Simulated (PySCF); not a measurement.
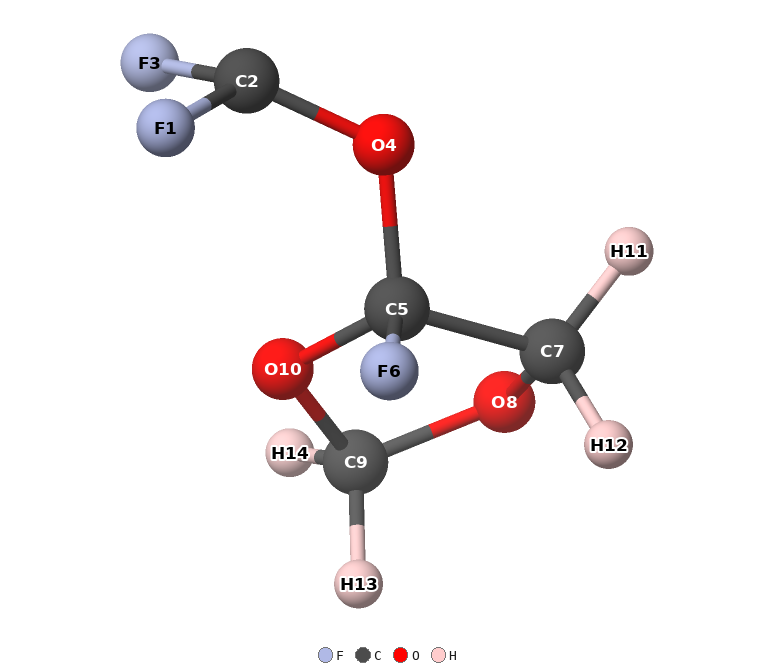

Charge 0, doublet. Computed geometry: GFN2-xTB optimisation. No frequency run is at hand to confirm it as a minimum. Level of theory: UKS B3LYP, pcH-1 on C F H O, non-relativistic (PySCF 2.14.0).

Give the isotropic hyperfine couplings (Fermi-contact term alone) of F1, C2, F3, O4, C5, F6, C7, O8, C9, O10, H11, H12, H13, H14.

```tsv
atom	isotope	a_iso (MHz)
F1	19F	305.0
C2	13C	591.6
F3	19F	335.8
O4	17O	−157.8
C5	13C	67.7
F6	19F	9.7
C7	13C	0.8
O8	17O	0.0
C9	13C	1.3
O10	17O	−3.9
H11	1H	0.4
H12	1H	2.0
H13	1H	0.4
H14	1H	−0.3
```

Timing: the PySCF run behind this (14 atoms in its input) took 2.9 min on one thread of AMD EPYC, with a peak memory of 1 GiB. The host was shared, so the time is rough.
